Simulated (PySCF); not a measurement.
# Run report: Nb⁻, atomic calculation

Nb⁻, configuration 1s2 2s2 2p6 3s2 3p6 3d10 4s2 4p6 4d4 5s2, multiplicity 5. Computed at this level: unrestricted PBE, ANO-RCC-VTZP, spin-free X2C-1e, Gaussian nucleus (PySCF).

**Input file**
```python
from pyscf import gto, scf, dft, mp, cc
import basis_set_exchange as bse
mol = gto.M(atom="Nb 0 0 0", charge=-1, spin=4, symmetry="D2h",
            basis=gto.basis.parse(bse.get_basis("ANO-RCC-VTZP", elements=["Nb"], fmt="nwchem")),
            nucmod="G")
mf = dft.UKS(mol, xc="PBE").sfx2c1e()
mf.irrep_nelec = {'Ag': (8, 7), 'B1g': (2, 1), 'B2g': (2, 1), 'B3g': (2, 1), 'B1u': (3, 3), 'B2u': (3, 3), 'B3u': (3, 3)}
mf.kernel()
```

The script is an equivalent of what the driver set up; the driver started from orbitals of its own, so the log can be shorter than this script's would be, and it computed the properties (radii, ⟨L²⟩, response) afterwards. It held the occupations shell by shell, which the script's counts by irreducible representation don't always enforce.

Hardware: 1 CPU thread, shared host.

**The program's output (extracts)**
```
damping factor = 0
level_shift factor = 0
DIIS = <class 'pyscf.scf.diis.CDIIS'>
diis_start_cycle = 1
diis_space = 10
diis_damp = 0
SCF conv_tol = 1e-09
SCF conv_tol_grad = None
number electrons alpha = 23  beta = 19
XC functionals = PBE
    J. P. Perdew, K. Burke, and M. Ernzerhof.,  Phys. Rev. Lett. 77, 3865 (1996)
    J. P. Perdew, K. Burke, and M. Ernzerhof.,  Phys. Rev. Lett. 78, 1396 (1997)
    J. P. Perdew, K. Burke, and M. Ernzerhof.,  Phys. Rev. Lett. 77, 3865 (1996)
    J. P. Perdew, K. Burke, and M. Ernzerhof.,  Phys. Rev. Lett. 78, 1396 (1997)
cycle= 1 E= -3818.88602536406  delta_E= -0.0219  |g|= 0.0534  |ddm|= 0.369
cycle= 2 E= -3818.88608464424  delta_E= -5.93e-05  |g|= 0.0419  |ddm|= 0.0833
cycle= 3 E= -3818.88641787207  delta_E= -0.000333  |g|= 0.024  |ddm|= 0.0705
cycle= 4 E= -3818.8867625302  delta_E= -0.000345  |g|= 0.00147  |ddm|= 0.0349
cycle= 5 E= -3818.8867657674  delta_E= -3.24e-06  |g|= 0.000733  |ddm|= 0.00642
cycle= 6 E= -3818.88676636435  delta_E= -5.97e-07  |g|= 9.59e-05  |ddm|= 0.00199
cycle= 7 E= -3818.88676637807  delta_E= -1.37e-08  |g|= 2.36e-05  |ddm|= 0.000378
cycle= 8 E= -3818.88676637897  delta_E= -9.02e-10  |g|= 1.21e-06  |ddm|= 0.000113
converged SCF energy = -3818.88676637897  <S^2> = 6.0315023  2S+1 = 5.0125851
```

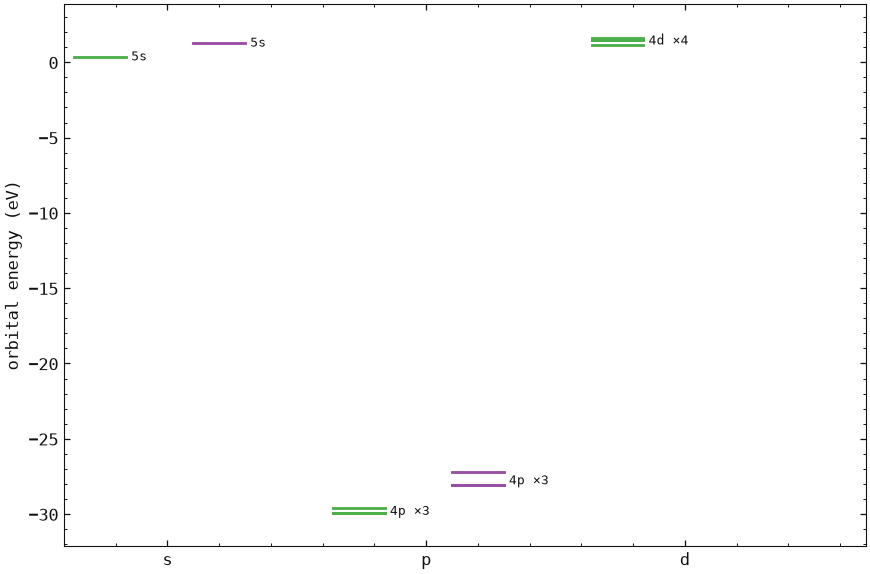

Fig. 1: Orbital energies of the mean field, from the top down to −29.9 eV, by angular momentum, α spin at the left of each column and β at the right; ×n counts the orbitals under one label. The highest filled orbital is 4d α at 1.63 eV, the lowest empty one d α at 1.68 eV. A filled level above zero isn't a property of the atom (see the remarks).

**Summary**

- outcome: converged; a filled orbital lies above zero
- total energy: −3818.8868 hartree
- ⟨S²⟩: 6.032
- ⟨L²⟩: 6.08
- SCF iterations: 8
- CPU time: 1.8 s (integrals apart)

**Remarks**

The highest filled orbital (4d, 1.63 eV) lies above zero. That is common for anions, where the functional's self-interaction leaves the outer electrons unbound; only the finite basis holds them, so such levels depend on it.
